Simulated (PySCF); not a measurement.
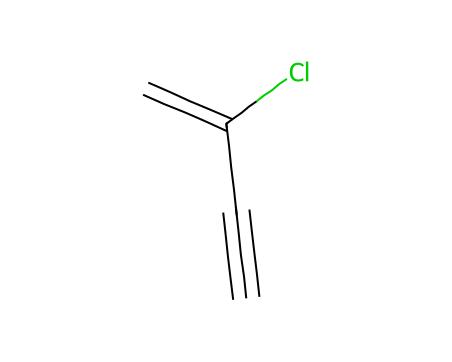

Simulated data, not a measurement (program: PySCF).

A structural formula.

### Transcribe the drawing into SMILES.

C#CC(=C)Cl

### What is the molecular formula?

C4H3Cl.

### An optimisation with PBE0-D3(BJ)/def2-SVP gave a structure of which point group?

Cs.

Cost: the PBE0-D3(BJ)/def2-SVP geometry optimisation behind this (8 atoms in its input) took 7.5 s of wall time on one thread (processor not recorded).
